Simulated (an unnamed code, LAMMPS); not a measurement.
# Molecular dynamics of amorphous polyacrylonitrile (as short chains C14N4H18) at 480 K (108 atoms), part 3 of 4

Aim: follow amorphous polyacrylonitrile (as short chains C14N4H18) at 480 K (108 atoms) for a short time with forces from DFT, then look at structure and electrons in the last frame.

unnamed code; Kohn-Sham DFT, PBE+D3(BJ), PAW (set soft_2), plane waves.

The cell: 42 C, 12 N and 54 H. The network of contacts between molecules at the start is that of the classical potential that made the cell. The density was typed from a rule of thumb and may lie off the real one at this temperature. Only the Γ point is sampled, in a cell whose shortest periodic width is 11 Å.

So far. Step 4 (Dynamics at 480 K): Over the second half of 200 fs the temperature averages 483 K with swings of 20 K r.m.s. The conserved energy stays within 0.17 meV/atom, peak to peak. From first frame to last H has the largest mean square displacement, 0.79 Å² at the end; the farthest move is 2.03 Å. The run spans 0.20 ps, too short for its means to be equilibrium values.

**6. Single point at the last frame**

The last frame is solved again with fuller output, to read the electronic structure of a thermally displaced geometry.

input.yaml reads:

```yaml
crystal:
  lattice:
    - [10.69066, 0.0, 0.0]
    - [0.0, 10.69066, 0.0]
    - [0.0, 0.0, 10.69066]
  atoms:
    - { symbol: C, position: [0.99896, 0.14711, 0.02778] }
    - { symbol: C, position: [0.0617, 0.26762, 0.07206] }
    - { symbol: C, position: [0.02838, 0.31666, 0.20706] }
    - { symbol: C, position: [0.89354, 0.33336, 0.20972] }
    - { symbol: "N", position: [0.78911, 0.32712, 0.18483] }
    - { symbol: C, position: [0.05993, 0.2223, 0.32026] }
    - { symbol: C, position: [0.0312, 0.27364, 0.44611] }
    - { symbol: C, position: [0.11503, 0.20012, 0.53011] }
    - { symbol: "N", position: [0.17201, 0.12466, 0.58485] }
    - { symbol: C, position: [0.89198, 0.25853, 0.49349] }
    - { symbol: C, position: [0.84245, 0.36724, 0.57488] }
    - { symbol: C, position: [0.91604, 0.3983, 0.68367] }
    - { symbol: "N", position: [0.9692, 0.4029, 0.78062] }
    - { symbol: C, position: [0.83221, 0.48803, 0.49177] }
    - { symbol: C, position: [0.70685, 0.50786, 0.43385] }
    - { symbol: C, position: [0.72639, 0.60137, 0.32581] }
    - { symbol: "N", position: [0.77193, 0.68188, 0.26377] }
    - { symbol: C, position: [0.60598, 0.55049, 0.51889] }
    - { symbol: H, position: [0.99807, 0.14522, 0.92343] }
    - { symbol: H, position: [0.04755, 0.06976, 0.06733] }
    - { symbol: H, position: [0.90178, 0.14122, 0.06423] }
    - { symbol: H, position: [0.15528, 0.26321, 0.0443] }
    - { symbol: H, position: [0.02062, 0.34402, 0.01883] }
    - { symbol: H, position: [0.089, 0.39708, 0.20326] }
    - { symbol: H, position: [0.99923, 0.14151, 0.29756] }
    - { symbol: H, position: [0.16066, 0.19509, 0.31873] }
    - { symbol: H, position: [0.07082, 0.37555, 0.46342] }
    - { symbol: H, position: [0.83127, 0.25279, 0.40482] }
    - { symbol: H, position: [0.855, 0.17678, 0.53331] }
    - { symbol: H, position: [0.75321, 0.32997, 0.62186] }
    - { symbol: H, position: [0.90391, 0.46849, 0.41669] }
    - { symbol: H, position: [0.8584, 0.57308, 0.54319] }
    - { symbol: H, position: [0.67862, 0.42234, 0.3785] }
    - { symbol: H, position: [0.52335, 0.48747, 0.51169] }
    - { symbol: H, position: [0.57076, 0.64655, 0.49711] }
    - { symbol: H, position: [0.64922, 0.56731, 0.60913] }
    - { symbol: C, position: [0.25144, 0.62878, 0.32976] }
    - { symbol: C, position: [0.13297, 0.69299, 0.34771] }
    - { symbol: C, position: [0.10824, 0.78304, 0.4645] }
    - { symbol: C, position: [0.98729, 0.83492, 0.46442] }
    - { symbol: "N", position: [0.88977, 0.88239, 0.45846] }
    - { symbol: C, position: [0.14076, 0.71529, 0.5926] }
    - { symbol: C, position: [0.18305, 0.77418, 0.7203] }
    - { symbol: C, position: [0.31732, 0.81339, 0.70665] }
    - { symbol: "N", position: [0.42119, 0.84, 0.70444] }
    - { symbol: C, position: [0.09802, 0.88551, 0.76558] }
    - { symbol: C, position: [0.01213, 0.85075, 0.88821] }
    - { symbol: C, position: [0.1056, 0.81498, 0.97787] }
    - { symbol: "N", position: [0.19247, 0.7848, 0.0319] }
    - { symbol: C, position: [0.92677, 0.72916, 0.86019] }
    - { symbol: C, position: [0.83392, 0.70362, 0.97312] }
    - { symbol: C, position: [0.77463, 0.82935, 0.00153] }
    - { symbol: "N", position: [0.70759, 0.91146, 0.02029] }
    - { symbol: C, position: [0.74473, 0.6015, 0.95868] }
    - { symbol: H, position: [0.25803, 0.55471, 0.39534] }
    - { symbol: H, position: [0.32583, 0.70337, 0.33483] }
    - { symbol: H, position: [0.26081, 0.5929, 0.22897] }
    - { symbol: H, position: [0.05822, 0.62035, 0.34716] }
    - { symbol: H, position: [0.10155, 0.76808, 0.27049] }
    - { symbol: H, position: [0.16977, 0.86325, 0.44953] }
    - { symbol: H, position: [0.20591, 0.64503, 0.5655] }
    - { symbol: H, position: [0.05169, 0.66065, 0.60356] }
    - { symbol: H, position: [0.18436, 0.69833, 0.79778] }
    - { symbol: H, position: [0.03379, 0.91575, 0.69975] }
    - { symbol: H, position: [0.15918, 0.96749, 0.79785] }
    - { symbol: H, position: [0.95981, 0.93941, 0.91311] }
    - { symbol: H, position: [0.98578, 0.64505, 0.86047] }
    - { symbol: H, position: [0.88543, 0.7486, 0.76543] }
    - { symbol: H, position: [0.8912, 0.68673, 0.05116] }
    - { symbol: H, position: [0.69371, 0.5747, 0.04466] }
    - { symbol: H, position: [0.68683, 0.61948, 0.87474] }
    - { symbol: H, position: [0.80785, 0.51936, 0.93641] }
    - { symbol: C, position: [0.39408, 0.54825, 0.92771] }
    - { symbol: C, position: [0.31393, 0.42842, 0.91097] }
    - { symbol: C, position: [0.35034, 0.34223, 0.79679] }
    - { symbol: C, position: [0.32032, 0.3924, 0.67792] }
    - { symbol: "N", position: [0.28438, 0.41835, 0.57804] }
    - { symbol: C, position: [0.49295, 0.31722, 0.78252] }
    [... 24 atom lines left out ...]
    - { symbol: H, position: [0.36706, 0.03679, 0.20626] }
    - { symbol: H, position: [0.49541, 0.96865, 0.1267] }
    - { symbol: H, position: [0.63965, 0.00999, 0.30409] }
    - { symbol: H, position: [0.47712, 0.85884, 0.45935] }
    - { symbol: H, position: [0.36119, 0.88937, 0.33535] }
    - { symbol: H, position: [0.51722, 0.81862, 0.30691] }
kpoints:
  mp_grid: { grid: [1, 1, 1] }
hamiltonian:
  xc: pbe
  dispersion: d3bj
scf:
  occupations: { method: gaussian, width: 0.05 }
output:
  forces: true
  stress: true
  populations: true
  dos:
    method: { smearing: { sigma: 0.08 } }
    de: 0.1
    projected: { site_lists: { C: [C], H: [H], "N": ["N"] } }
  eigenvalues: true
  write_density: true
  write_potential: true
  volumetric_format: npy
```

Launch:

```sh
dft run input.yaml --threads 4 --pin off --max-ram 8192MiB --backend cpu --events-out ev --progress --plain --runs-dir out
```

Numbers of over 12 decimals in the logs are rounded to 6 here.

What it wrote:

```text
[...]
Crystal: 108 atoms, lattice volume = 1221.838 Å³
Basis set: ecut = 420 eV, 23847 PW (Γ), exchange–correlation on 144×144×144 points (8 copies of the dense FFT grid, shifted against one another)
Bands: 249, of which v1, the nominal top of the filled ones, is band 141 counted from 1 (140 counted from 0)
Symmetry: 1 space group operations
[...]
k-points: 1
[...]
SCF iter   1: F=—  HF=-16004.393573 eV  |F-HF|=—  |Δ(HF+E_count)|=         —  Δρ=5.07e-3  dr2=5.18e-1  ethr=1.77e-3  ⟨swp⟩=6.0  Hψ=1151  notcnv=0  defer=35
[...]
SCF iter  10: F=-16004.344114 eV  HF=-16004.344114 eV  |F-HF|=1.42e-8  |Δ(HF+E_count)|=   5.35e-8  Δρ=2.47e-6  dr2=8.43e-8  ethr=3.55e-11  ⟨swp⟩=18.0  Hψ=2150  notcnv=0
SCF 1 converged in 10 iterations: F = -16004.344114 eV  dr2 = 8.43e-8
[...]
WARN: The input density's exchange-correlation potential varies sharply where the density is thin. Do not read a vacuum level from v_tot or v_xc, or from such a field of the output density. On a cell that repeats whose density bears no net charge and no dipole along the vacuum's axis use v_es (v_loc + v_h of the components); [...]
SCF converged after 10 iterations
Free energy (F): -16004.344114 eV
[...]
Internal energy: -16004.344114 eV  (E = F + TS)
E sigma→0 (E₀):  -16004.344114 eV
Fermi energy:    0.623108 eV
[...]
--- Forces (eV/Å), atoms counted from 1 ---
  atom   1  C     -0.78760345     0.91409564     0.05616569
  atom   2  C     -3.07708730    -0.12661865    -0.08981551
  atom   3  C      1.25229141    -2.09969757     0.43609562
  atom   4  C      1.80748825     0.43552902    -0.77933282
  atom   5  N     -1.81055481     0.10882793     0.02162657
  atom   6  C      0.16833008     0.47172049    -2.67476869
  atom   7  C      0.76347595     0.67470920     3.26892242
  atom   8  C     -0.42405847    -0.74235280     0.27546277
  atom   9  N     -0.16332912     0.55951595    -0.15329272
  atom  10  C     -0.64124358     1.73226538    -2.21435661
  atom  11  C     -1.01683734     0.28957743    -0.11808746
  atom  12  C      1.54081493    -0.97313464     2.37991644
  atom  13  N     -0.78932752     0.46696792    -1.85867242
  atom  14  C      1.08986782    -0.77375091    -0.09482959
[...]
atom 107  H      0.75854145    -0.05040878     0.05492104
  atom 108  H     -0.50885386    -0.76681934    -0.45343590
  max |Σ_I F_I| component: 1.10e-4 eV/Å
--- Stress (GPa, compression-positive) ---
        1.246411      -0.925872       0.835031
       -0.925872      -1.235335       0.082378
        0.835031       0.082378      -1.725302
  P = ⅓ Tr σ = -0.5714 GPa (-5.714 kbar)
--- Band table (eV) ---
[...]
--- Löwdin populations: 108 sites ---
  site symbol       q [e]
     0      C      4.4658
     1      C      4.2593
     2      C      4.1492
[...]
107      H      0.7819
  spilling = 0.012618 (of n_electrons = 282.000000)
```

Run time: 10 s. Hardware: 4 threads of Arm Neoverse V2, shared host; peak memory 1.1 GiB.

The program notes that the exchange-correlation potential is rough where the density is thin.

Read from the output:

| Property | Result |
| --- | --- |
| free energy | -16004.3441 eV |
| free energy per atom | -148.1884 eV/atom |
| SCF cycles | 10 |
| pressure | -0.5714 GPa |
| r.m.s. force component | 1.247 eV/Å |
| longest force | 6.8 eV/Å |
| Fermi energy | 0.6231 eV |
| gap (highest filled to lowest empty level) | 5.656 eV |
| spilling of the projection | 0.01262 |

Neighbours are counted within 1.34 Å (H-C), 1.85 Å (C-C), 1.62 Å (C-N), the cutoffs taken from the dynamics.

Length of the force by element and coordination:

```
element  coordination  atoms  mean length of the force (eV/Å)  spread  least  most
      C           all     42                             2.61    1.26  0.448  6.80
      C             2     12                             2.66    1.61  0.595  6.80
      C             4     30                             2.58    1.08  0.448  4.99
      H           all     54                             1.19   0.609  0.150  2.62
      N           all     12                             1.84    1.12  0.361  4.19
```

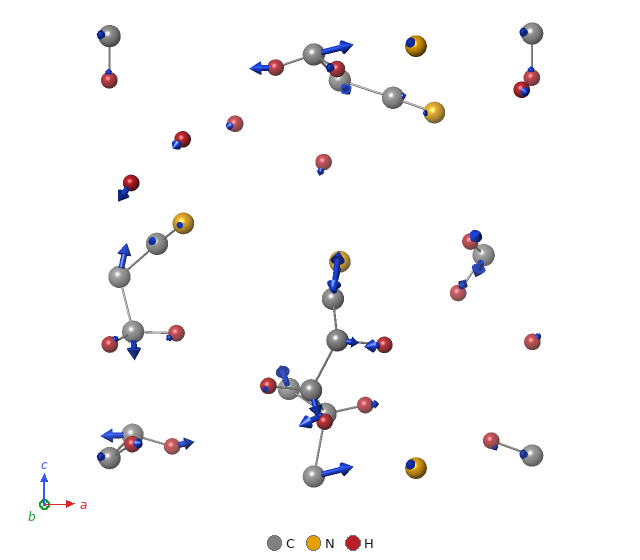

Forces as arrows; the longest in the cell is 6.80 eV/Å. Drawn is a slice 4 Å thick, seen along the normal of the ac plane. Bonds to atoms that aren't drawn are left out.

Löwdin charges by element and coordination (they lack the spilled electrons, 0.033 e an atom on average):

```
element  coordination  atoms  mean charge (e)  spread   least     most
      C           all     42           -0.116   0.221  -0.466    0.227
      C             2     12            0.195  0.0129   0.171    0.227
      C             4     30           -0.240   0.118  -0.466  -0.0919
      H           all     54            0.202  0.0228   0.144    0.250
      N           all     12           -0.208  0.0126  -0.238   -0.182
```

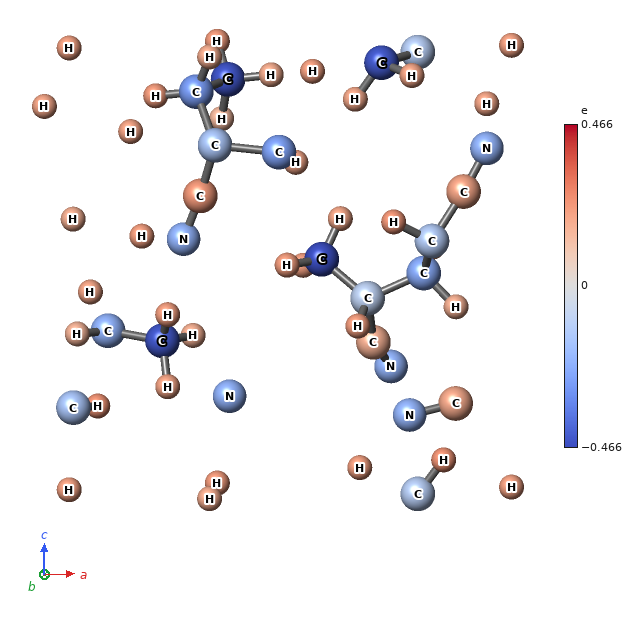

Atoms coloured by Löwdin charge. Drawn is a slice 4 Å thick, seen along the normal of the ac plane. Bonds to atoms that aren't drawn are left out.

Density of states as counts of states in windows of 1 eV (from the Fermi level), total and the larger projections:

```
from (eV)  to (eV)  total   C p   N p  H s  C s
      -14      -13    6.3   1.7   0.0  1.4  3.1
      -13      -12    8.6   3.0   0.0  1.8  3.5
      -12      -11   11.7   5.1   0.0  2.3  3.9
      -11      -10    6.0   2.4   0.0  1.4  2.0
      -10       -9    6.6   4.5   0.1  1.2  0.6
       -9       -8   16.3  11.4   0.2  2.9  1.4
       -8       -7   17.1  12.7   0.4  2.7  0.8
       -7       -6   23.7  16.4   1.0  4.8  1.0
       -6       -5   31.8  19.0   3.5  7.0  1.0
       -5       -4   48.1  19.2  16.0  6.9  0.7
       -4       -3   50.2  23.6  18.8  6.0  0.5
       -3       -2    4.3   2.0   1.7  0.5  0.0
       -2        2    0.0   0.0   0.0  0.0  0.0
        2        3    4.6   1.7   1.5  0.5  0.4
        3        4   32.6  13.0  10.3  3.7  2.3
        4        5   25.9   8.7   5.4  4.7  1.9
```

The curve was stored every 0.100 eV, coarse against its broadening of 0.08 eV, so these counts are rough.

Between -19 and -14 eV lie 51 more states.

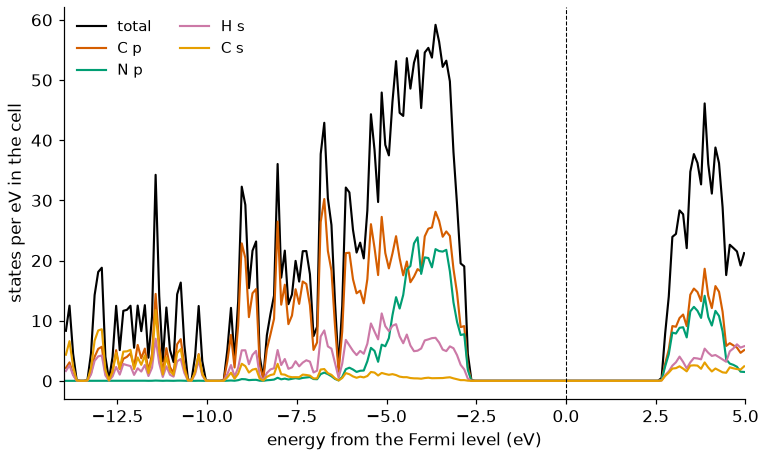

Total and projected density of states, with the broadening of the input.

The levels nearest the highest filled one (over half full), pooled over k-points and spins:

```
level less the highest filled one (eV)  occupation
                                -0.368           2
                                -0.296           2
                                -0.251           2
                                -0.204           2
                               -0.0788           2
                                     0           2
                                  5.66           0
                                  5.81           0
                                  5.84           0
                                  5.95           0
                                  6.01           0
                                  6.09           0
```

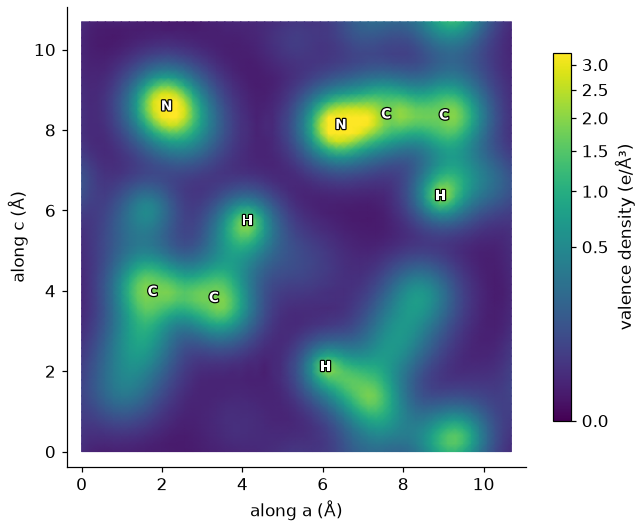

Valence density in the ac plane at fractional y = 0.333, with atoms of C and N and H within 0.2 Å of it. It is the smooth field of the valence electrons, not physical close to the nuclei. The map starts off the cell's origin, so that atoms lie inside it. The colour scale is stretched toward low values.

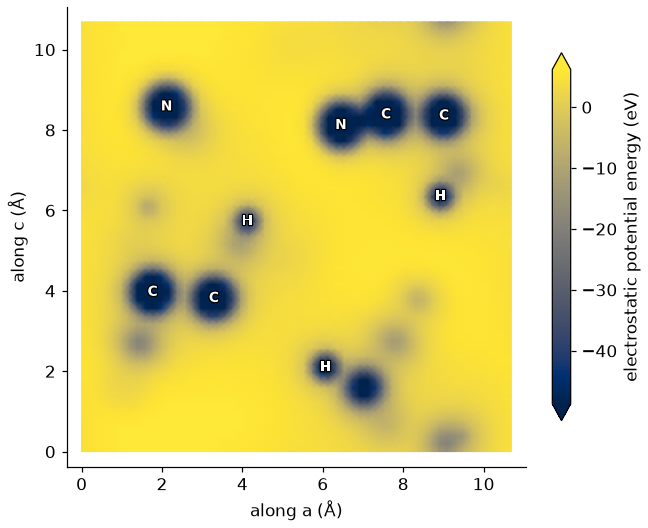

Electrostatic potential energy in the ac plane at fractional y = 0.333, with atoms of C and N and H within 0.2 Å of it. With pseudopotentials it is smooth inside the atoms' cores, unlike the true potential. The map starts off the cell's origin, so that atoms lie inside it.

Mean Löwdin charges: C -0.12, H +0.20, N -0.21 e (they miss 1.3 % of the electrons, so they add up to more than the cell's charge).

The surroundings of C88, which bears the longest force, nearest first, numbered as they follow in the input and with coordinates relative to it.

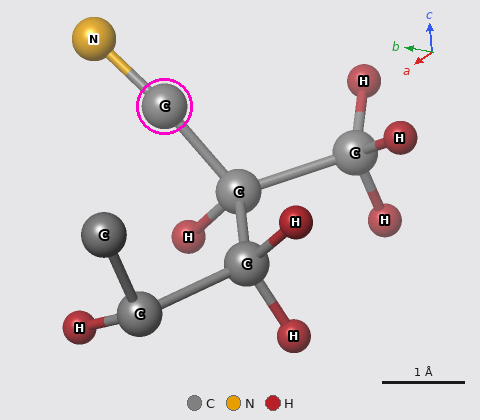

The atoms of the table, within 3.3 Å (arrows a, b, c point along x, y, z); some may hide others; the central atom is ringed.

```
atom      x      y      z  distance (Å)  bonds  Löwdin charge (e)     Fx     Fy  Fz (eV/Å)
 C88   0.00   0.00   0.00          0.00      2               0.20   0.97   4.52       4.99
 N89   0.23   0.81   0.87          1.21      1              -0.24  -1.03  -2.68      -3.05
 C87   0.04  -1.02  -0.96          1.40      4              -0.10   1.64  -0.25      -0.19
H105   1.23  -1.00  -1.09          1.92      1               0.23  -1.99  -1.07      -0.07
 C86  -0.60  -0.65  -2.26          2.43      4              -0.25   0.65  -0.55      -2.44
 C90  -0.66  -2.31  -0.51          2.46      4              -0.43   1.10  -0.45       1.04
H106  -0.51  -2.62   0.57          2.73      1               0.21  -0.22   0.75      -0.82
H103  -1.68  -0.72  -2.13          2.81      1               0.19  -0.14   0.35      -0.22
H107  -1.75  -2.29  -0.75          2.98      1               0.18   0.76  -0.05       0.05
H102   0.88   0.91  -2.78          3.05      1               0.24   1.01   0.23       0.06
 C83  -0.14   0.68  -2.97          3.05      4              -0.14  -2.68  -1.32      -1.07
 C84  -1.00   1.67  -2.42          3.10      2               0.19  -0.61   4.13       2.09
H108  -0.08  -3.05  -1.06          3.23      1               0.22  -0.51  -0.77      -0.45
H104  -0.31  -1.44  -2.98          3.33      1               0.21  -0.25   0.12       0.37
```

The column of bonds counts only the pairs H-C within 1.34 Å, C-C within 1.85 Å, C-N within 1.62 Å; other neighbours, such as metal atoms beside each other in a compound, aren't counted, and periodic images can show an atom twice.

(Continued in part 4 of 4.)

[Logs are printed without paths, hosts, clocks, repeated set-up lines and the standing remarks that a program may print on its own settings, such as how far it seeks lower states.]

[Hosts, paths, dates, database ids (printed as entryN), source tags and the programs' standing remarks are cut or masked in the printed files.]
